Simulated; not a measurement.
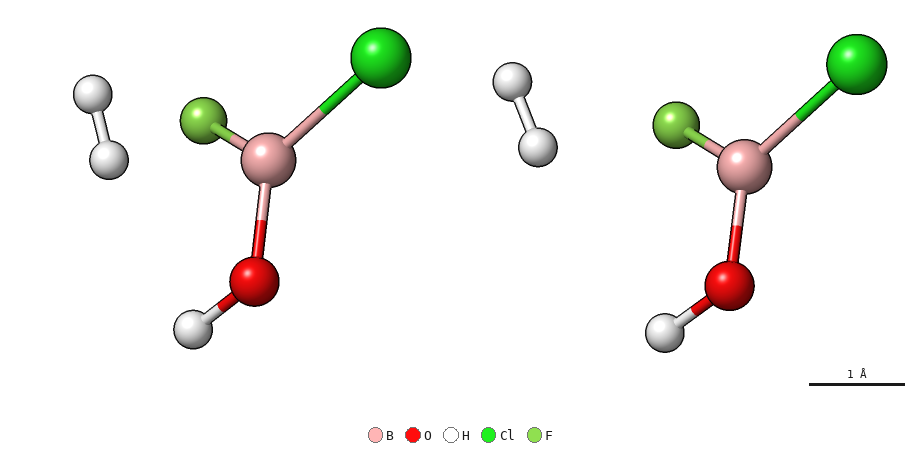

Two geometries of BH₃OClF, drawn at one scale. One is the start of a relaxation, the other its converged end. Style: ball-and-stick. Shown at a tilt.

These are results of RKS PBE-D4/def2-SVP, not measurements. Set-up: no spin polarisation; force threshold 0.03 eV/Å; at most 50 steps.

Question: Which one is relaxed?

Answer: The right one is the relaxed one. The run was meant to prepare an end point of a later path (reaction) calculation, from a guessed geometry; whether the relaxed structure still is that end point isn't judged here. The atom that moves furthest after the best rigid fit is an H atom (0.51 Å). By element the largest moves are H 0.51 Å, B 0.22 Å, Cl 0.22 Å, O 0.22 Å, F 0.17 Å. Among the contacts that change: H–H 0.721 → 0.768 Å, B–O 1.381 → 1.354 Å. The energy falls by 17.1 kJ/mol in 7 geometry steps. Largest force component: 1.5 eV/Å at the start, 0.016 eV/Å at the end. The run took 19 s on 1 thread of Arm Neoverse V1, with other jobs on the host, peak memory 0.14 GiB.

Limits of the set-up: the start holds two separate molecules, 2.2 Å apart at their closest, whose relative position is a soft coordinate.
